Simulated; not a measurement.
# Diamond-structure Si, size series (216 atoms): atom by atom

Diamond-structure Si (a = 5.431 Å), 3 x 3 x 3 conventional cells; every coordinate displaced by a Gaussian of 0.05 Å.

This is the geometry as built. Method: Kohn-Sham DFT, HSE06, PAW (set soft_2), localised support functions (medium); Γ point, fixed occupations.

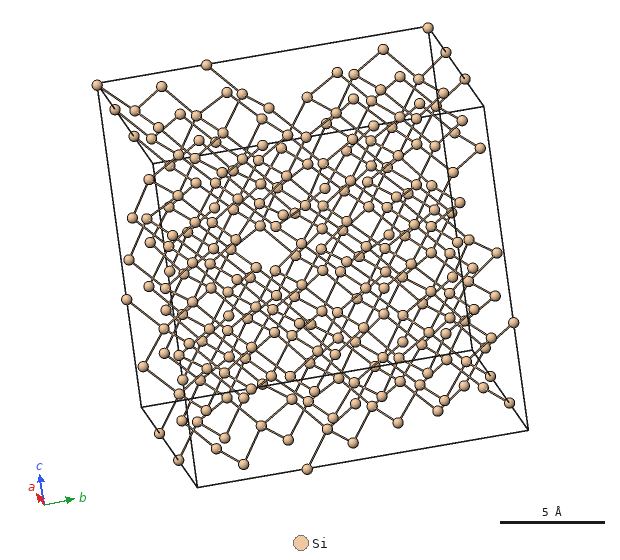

The structure (silicon light orange). Bonds to atoms that aren't drawn are left out. Some periodic images of atoms are drawn too.

Extended XYZ; positions in Å, forces in eV/Å, q the Löwdin charge in e:

```xyz
216
Lattice="16.293 0.000 0.000 0.000 16.293 0.000 0.000 0.000 16.293" Properties=species:S:1:pos:R:3:charge:R:1:forces:R:3 pbc="T T T"
Si 16.24 16.29 16.21 0.03 1.20 0.12 0.71
Si 1.38 1.35 1.37 0.02 -0.82 0.60 -0.88
Si 16.22 2.71 2.74 0.04 2.14 0.42 -0.93
Si 1.36 3.99 4.16 0.04 -0.73 1.38 -1.03
Si 2.69 0.05 2.68 0.03 1.24 -0.77 0.74
Si 4.14 1.39 4.12 0.04 -0.82 0.05 -1.36
Si 2.78 2.75 16.28 0.04 -1.25 -0.46 0.04
Si 4.10 4.02 1.38 0.04 -0.76 1.15 0.29
Si 0.04 0.01 5.41 0.03 -0.88 0.10 0.34
Si 1.40 1.38 6.77 0.03 0.10 -0.14 0.31
Si 16.26 2.64 8.18 0.03 0.89 0.74 -0.35
Si 1.33 4.10 9.51 0.03 0.17 -0.17 -0.47
Si 2.69 0.02 8.25 0.03 0.20 -0.57 -1.08
Si 4.19 1.32 9.47 0.05 -1.93 0.02 1.33
Si 2.77 2.76 5.40 0.05 -0.02 -0.91 0.90
Si 4.09 4.07 6.77 0.05 -0.01 -0.79 0.71
Si 0.05 0.11 10.85 0.04 -0.04 -1.53 1.03
Si 1.43 1.41 12.24 0.05 -0.59 -0.81 0.35
Si 0.01 2.68 13.60 0.05 -0.87 0.01 -1.26
Si 1.23 3.98 14.93 0.04 2.05 1.03 0.56
Si 2.68 16.20 13.54 0.04 0.52 1.35 0.23
Si 4.05 1.34 14.94 0.04 -0.35 -0.83 -0.07
Si 2.67 2.71 10.87 0.02 1.28 0.68 -0.83
Si 4.05 4.11 12.25 0.04 -0.25 -0.12 -0.64
Si 0.01 5.40 16.26 0.05 0.08 0.61 0.39
Si 1.32 6.81 1.41 0.04 0.15 -0.70 0.02
Si 16.29 8.16 2.78 0.04 -0.02 0.36 -0.80
Si 1.38 9.52 4.07 0.04 -0.04 -0.35 0.28
Si 2.72 5.49 2.80 0.03 -0.64 -1.37 -0.91
Si 4.11 6.77 4.04 0.04 -0.03 0.75 0.66
Si 2.71 8.15 0.14 0.03 -0.31 0.28 -1.72
Si 4.11 9.49 1.39 0.05 -0.81 0.58 -0.47
Si 16.25 5.44 5.47 0.04 0.33 -0.51 -1.33
Si 1.32 6.71 6.70 0.04 0.18 1.55 1.50
Si 16.20 8.08 8.27 0.02 1.84 1.64 -2.47
Si 1.41 9.50 9.59 0.05 -0.77 -1.18 -0.54
Si 2.74 5.44 8.02 0.04 -0.48 -0.03 1.37
Si 4.13 6.81 9.45 0.05 -1.17 -0.51 0.46
Si 2.71 8.12 5.41 0.04 0.08 0.14 0.03
Si 4.06 9.47 6.82 0.04 -0.55 0.84 -0.45
Si 16.22 5.43 10.87 0.03 0.29 0.73 -0.51
Si 1.41 6.70 12.27 0.04 -0.88 0.55 -0.46
Si 0.03 8.12 13.61 0.04 -0.15 0.24 -0.44
Si 1.33 9.58 14.91 0.04 0.90 -1.62 0.59
Si 2.70 5.42 13.65 0.04 -0.55 -0.97 0.00
Si 4.00 6.82 14.88 0.03 1.05 0.22 1.46
Si 2.74 8.08 10.91 0.04 0.04 0.19 -0.21
Si 4.03 9.55 12.23 0.04 0.48 -0.72 -0.53
Si 0.08 10.88 16.25 0.05 -1.11 0.46 0.58
Si 1.36 12.25 1.35 0.04 1.19 -0.60 -0.34
Si 0.06 13.51 2.72 0.04 -0.97 0.74 0.38
Si 1.34 14.95 4.05 0.04 0.32 -0.02 -0.16
Si 2.75 10.82 2.74 0.04 -0.35 0.84 -0.56
Si 4.05 12.27 4.02 0.03 -0.24 -0.74 1.54
Si 2.79 13.60 16.22 0.04 -0.75 0.64 1.47
Si 4.21 14.96 1.34 0.04 -2.18 -0.37 0.57
Si 16.29 10.84 5.41 0.05 0.47 0.79 -0.10
Si 1.40 12.22 6.74 0.04 -0.94 -0.55 1.47
Si 0.01 13.66 8.17 0.03 -1.24 -1.76 -1.10
Si 1.29 14.87 9.51 0.05 1.34 1.34 1.03
Si 2.70 10.84 8.26 0.04 -0.08 -0.08 -1.69
Si 4.04 12.18 9.52 0.04 0.89 0.37 0.32
Si 2.65 13.62 5.47 0.04 0.75 -0.14 -1.45
Si 4.03 14.94 6.73 0.03 -0.05 0.28 1.34
Si 0.05 10.89 10.78 0.03 -0.09 0.14 1.72
Si 1.46 12.27 12.25 0.02 -1.33 -0.14 -0.45
Si 16.22 13.60 13.59 0.04 1.64 0.26 -1.06
Si 1.41 14.91 14.86 0.04 -1.40 -0.07 0.80
Si 2.70 10.85 13.60 0.04 0.33 0.80 0.14
Si 4.05 12.27 14.94 0.04 0.98 -1.37 -0.67
Si 2.78 13.60 10.87 0.05 -0.94 -0.39 -0.55
Si 4.04 14.92 12.21 0.05 1.06 0.11 0.22
Si 5.41 16.29 0.03 0.04 1.14 0.58 -1.33
Si 6.79 1.34 1.39 0.04 0.06 0.12 -0.31
Si 5.45 2.74 2.68 0.04 0.50 -0.54 1.05
Si 6.84 4.07 4.09 0.04 -1.02 0.15 0.19
Si 8.16 16.21 2.64 0.05 -0.77 1.06 1.34
Si 9.52 1.25 4.06 0.02 -0.42 0.22 0.63
Si 8.10 2.72 0.00 0.03 1.22 -0.09 0.58
Si 9.65 4.10 1.38 0.04 -1.57 -0.86 -0.26
Si 5.38 0.01 5.42 0.05 1.36 -0.45 0.20
Si 6.86 1.34 6.77 0.04 -2.32 0.47 0.02
Si 5.40 2.70 8.22 0.04 1.25 0.70 -1.32
Si 6.77 4.08 9.58 0.04 -0.18 -0.40 -0.59
Si 8.09 0.07 8.10 0.05 1.68 -0.86 1.23
Si 9.53 1.48 9.51 0.04 -0.48 -1.46 -0.61
Si 8.11 2.70 5.49 0.04 1.06 -0.37 -1.49
Si 9.48 4.02 6.77 0.04 0.52 0.78 0.25
Si 5.39 0.07 10.98 0.04 0.55 -1.25 -1.33
Si 6.76 1.39 12.19 0.04 1.18 0.04 0.77
Si 5.31 2.65 13.53 0.04 1.48 0.95 0.57
Si 6.81 4.07 14.97 0.03 -0.89 0.04 -0.83
Si 8.22 16.25 13.55 0.03 -1.27 0.80 0.36
Si 9.49 1.36 14.95 0.03 0.30 0.10 -0.14
Si 8.19 2.73 10.83 0.05 -1.04 0.36 0.88
Si 9.41 4.13 12.25 0.05 1.52 -1.85 -0.72
Si 5.43 5.41 0.09 0.03 -0.07 0.79 -1.18
Si 6.77 6.80 1.45 0.04 -0.43 -0.16 -0.55
Si 5.40 8.24 2.70 0.05 0.19 -1.88 0.35
Si 6.76 9.46 3.97 0.04 0.42 1.35 0.93
Si 8.11 5.37 2.65 0.04 1.16 0.62 1.08
Si 9.51 6.82 4.09 0.02 -0.68 -0.51 -0.23
Si 8.13 8.06 0.05 0.04 -0.85 0.64 -0.54
Si 9.45 9.49 1.26 0.04 0.84 0.17 1.08
Si 5.35 5.45 5.51 0.04 1.48 0.14 -1.37
Si 6.79 6.84 6.72 0.04 -0.49 -0.28 1.10
Si 5.36 8.17 8.15 0.03 2.16 0.38 -0.01
Si 6.90 9.60 9.52 0.05 -2.17 -1.33 -0.43
Si 8.05 5.35 8.13 0.02 1.12 1.18 0.05
Si 9.61 6.77 9.55 0.03 -1.50 -0.81 -0.65
Si 8.08 8.23 5.41 0.04 1.20 -0.25 -0.09
Si 9.54 9.58 6.80 0.05 -0.27 -1.54 0.08
Si 5.43 5.47 10.85 0.04 -0.39 -0.51 0.41
Si 6.79 6.74 12.21 0.05 0.10 0.79 -0.37
Si 5.42 8.17 13.48 0.04 0.00 -0.08 0.94
Si 6.78 9.51 14.95 0.04 0.06 -0.86 -0.14
Si 8.19 5.43 13.53 0.05 -1.35 0.90 1.73
Si 9.46 6.79 15.00 0.05 -0.34 0.07 -1.25
Si 8.07 8.13 10.75 0.04 1.53 -0.51 1.59
Si 9.55 9.46 12.26 0.03 -1.02 0.06 -0.96
Si 5.40 10.80 0.01 0.04 0.24 1.30 -0.27
Si 6.79 12.28 1.30 0.04 -0.70 -0.88 0.23
Si 5.38 13.55 2.71 0.05 1.14 0.28 -0.19
Si 6.81 14.87 4.07 0.04 -0.80 0.78 -0.39
Si 8.09 10.86 2.62 0.03 0.57 0.39 0.77
Si 9.47 12.28 4.14 0.04 -0.08 -1.00 -1.05
Si 8.16 13.55 16.26 0.03 0.41 0.82 -0.30
Si 9.50 15.03 1.33 0.04 0.09 -2.28 -0.35
Si 5.49 10.84 5.45 0.03 -0.97 -0.19 -0.99
Si 6.83 12.16 6.75 0.04 -0.03 0.38 1.07
Si 5.36 13.51 8.10 0.03 0.75 0.48 0.03
Si 6.81 14.95 9.49 0.03 -1.52 0.38 -0.38
Si 8.20 10.80 8.19 0.04 0.55 1.88 -0.65
Si 9.50 12.24 9.58 0.03 -0.06 0.15 -0.91
Si 8.12 13.60 5.45 0.05 0.36 -0.19 0.53
Si 9.53 14.95 6.77 0.05 -1.16 -0.49 0.99
Si 5.45 10.82 10.86 0.05 -0.42 0.46 0.09
Si 6.75 12.14 12.28 0.04 0.59 0.47 -1.15
Si 5.47 13.55 13.52 0.05 -1.05 0.28 0.56
Si 6.76 14.90 14.88 0.03 0.50 0.48 0.50
Si 8.14 10.85 13.58 0.04 0.72 -0.15 0.33
Si 9.58 12.21 14.92 0.05 -1.46 0.45 -0.34
Si 8.06 13.60 10.83 0.04 0.54 -0.69 0.91
Si 9.48 14.95 12.18 0.04 -0.08 -0.19 -0.58
Si 10.86 16.27 0.03 0.04 1.06 1.04 -0.90
Si 12.24 1.37 1.42 0.04 -0.30 -0.02 -0.75
Si 10.89 2.70 2.80 0.05 0.07 0.04 -0.07
Si 12.19 4.11 4.15 0.04 1.16 -0.87 -0.88
Si 13.55 16.28 2.72 0.04 0.92 0.57 0.11
Si 14.97 1.43 4.02 0.04 -1.12 -1.45 1.26
Si 13.60 2.74 0.02 0.04 -0.59 0.05 0.69
Si 15.02 4.05 1.33 0.04 -0.83 0.38 0.29
Si 10.90 16.14 5.48 0.05 -0.18 2.60 -0.34
Si 12.21 1.40 6.74 0.04 0.44 -0.43 0.00
Si 10.87 2.70 8.14 0.04 0.67 1.00 0.01
Si 12.29 4.10 9.56 0.05 -1.24 -0.32 -1.41
Si 13.60 0.02 8.08 0.04 -1.03 0.52 1.59
Si 14.97 1.33 9.57 0.04 -1.25 0.44 -1.01
Si 13.67 2.81 5.45 0.04 -0.86 -0.71 -0.27
Si 15.02 4.09 6.81 0.05 -0.18 -0.84 0.56
Si 10.80 0.09 10.87 0.04 0.81 -0.87 -0.33
Si 12.25 1.34 12.22 0.03 0.11 0.46 -0.16
Si 10.90 2.74 13.54 0.03 -0.65 -0.40 0.32
Si 12.23 4.04 14.96 0.04 -0.21 0.71 -0.20
Si 13.63 16.25 13.59 0.04 0.02 1.78 0.05
Si 14.93 1.47 14.99 0.05 -0.22 -1.50 -0.89
Si 13.58 2.80 10.83 0.04 0.08 -2.29 0.48
Si 14.89 4.04 12.16 0.04 0.94 0.21 1.11
Si 10.78 5.46 16.24 0.04 1.91 -0.31 0.71
Si 12.24 6.83 1.35 0.03 -0.72 -1.62 0.76
Si 10.87 8.13 2.73 0.03 -0.46 0.64 -0.47
Si 12.18 9.52 4.11 0.04 -0.08 -0.26 -0.63
Si 13.62 5.35 2.74 0.03 -0.41 0.69 -0.61
Si 14.95 6.79 4.05 0.04 -0.72 -0.17 0.49
Si 13.55 8.07 0.05 0.04 1.09 1.06 -1.37
Si 14.96 9.50 1.31 0.04 -0.20 0.21 0.67
Si 10.93 5.45 5.41 0.05 -2.14 0.00 0.34
Si 12.19 6.80 6.69 0.04 1.15 -0.46 1.72
Si 10.88 8.07 8.15 0.04 0.03 0.94 -0.47
Si 12.23 9.53 9.45 0.04 -0.88 -1.43 1.01
Si 13.64 5.30 8.15 0.04 -1.20 1.58 -0.71
Si 14.82 6.83 9.40 0.05 -0.15 -1.38 2.03
Si 13.53 8.16 5.40 0.05 0.25 -0.65 -0.72
Si 14.89 9.51 6.62 0.03 0.54 -0.58 2.33
Si 10.85 5.30 10.89 0.05 -0.07 1.10 -0.01
Si 12.09 6.71 12.28 0.03 1.14 0.39 -0.79
Si 10.82 8.11 13.61 0.05 0.29 0.24 0.55
Si 12.25 9.49 14.92 0.03 -0.22 0.39 0.15
Si 13.56 5.38 13.53 0.04 -0.06 0.19 0.57
Si 14.94 6.74 14.90 0.04 -0.45 0.12 0.30
Si 13.56 8.15 10.87 0.03 -0.73 -0.08 0.42
Si 14.95 9.53 12.23 0.03 0.37 -0.08 -0.43
Si 10.82 10.91 16.27 0.04 1.28 -1.17 0.23
Si 12.29 12.18 1.32 0.04 -0.89 0.94 0.32
Si 10.80 13.60 2.73 0.02 0.98 0.14 -0.34
Si 12.21 15.04 4.09 0.04 0.67 -2.36 -0.45
Si 13.53 10.85 2.77 0.04 0.99 0.18 -0.33
Si 14.91 12.28 4.17 0.04 0.87 -1.22 -1.64
Si 13.63 13.65 16.25 0.03 -0.09 -0.59 0.16
Si 14.98 14.96 1.39 0.04 -0.16 -0.32 -0.12
Si 10.86 10.86 5.43 0.04 0.23 1.13 0.32
Si 12.26 12.23 6.83 0.03 -0.28 -0.32 -0.46
Si 10.88 13.61 8.13 0.04 -0.34 -0.68 0.55
Si 12.23 14.89 9.53 0.03 -0.60 1.75 -0.60
Si 13.54 10.75 8.14 0.04 1.35 1.62 -0.89
Si 14.91 12.19 9.52 0.03 -0.40 0.80 -0.43
Si 13.66 13.58 5.46 0.04 -2.06 0.64 0.00
Si 14.82 14.94 6.82 0.05 2.32 0.35 -0.51
Si 10.86 10.84 10.83 0.04 0.51 0.32 0.82
Si 12.26 12.26 12.24 0.04 -1.79 -0.43 -0.06
Si 10.78 13.62 13.56 0.04 1.31 -0.05 -0.12
Si 12.28 14.97 14.85 0.04 -1.30 -0.63 1.09
Si 13.59 10.96 13.54 0.04 0.46 -1.00 0.82
Si 15.02 12.26 14.90 0.03 -1.13 -0.68 0.98
Si 13.47 13.64 10.95 0.05 1.61 -0.76 -0.95
Si 14.89 14.95 12.22 0.04 1.09 0.38 -0.64
```

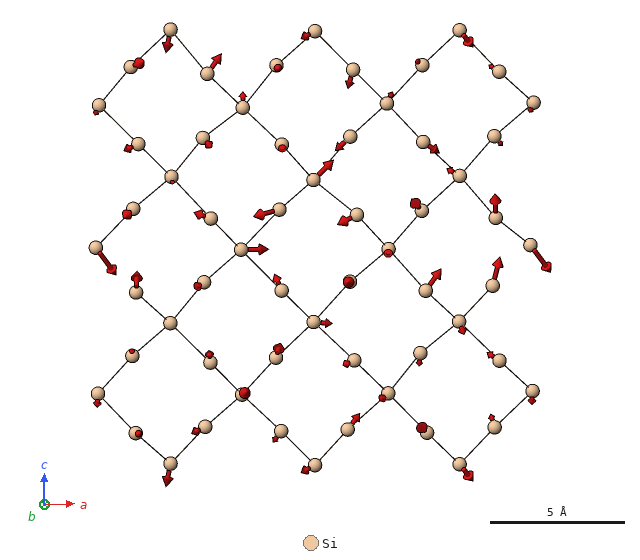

The forces as arrows, the longest 3.49 eV/Å. Drawn is a slice 4 Å thick, seen along the normal of the ac plane.

No search was made for states that the support functions could have missed. Only the Γ point is sampled, in a cell whose shortest periodic width is 16 Å. The Löwdin charges lack the electrons that the projection spills, 0.039 e an atom on average.

The r.m.s. force component is 0.869 eV/Å; the longest force, 3.49 eV/Å, acts on Si35.

Cost of the run (SCF and DOS, HSE06, medium-accuracy support functions, Si, 216 atoms, k-mesh 1×1×1, cutoff 420 eV): 24 min of wall time on 4 threads of Arm Neoverse V1, shared host.

[Logs are printed without paths, hosts, clocks, repeated set-up lines and the standing remarks that a program may print on its own settings, such as how far it seeks lower states.]

[Hosts, paths, dates, database ids (printed as entryN), source tags and the programs' standing remarks are cut or masked in the printed files.]
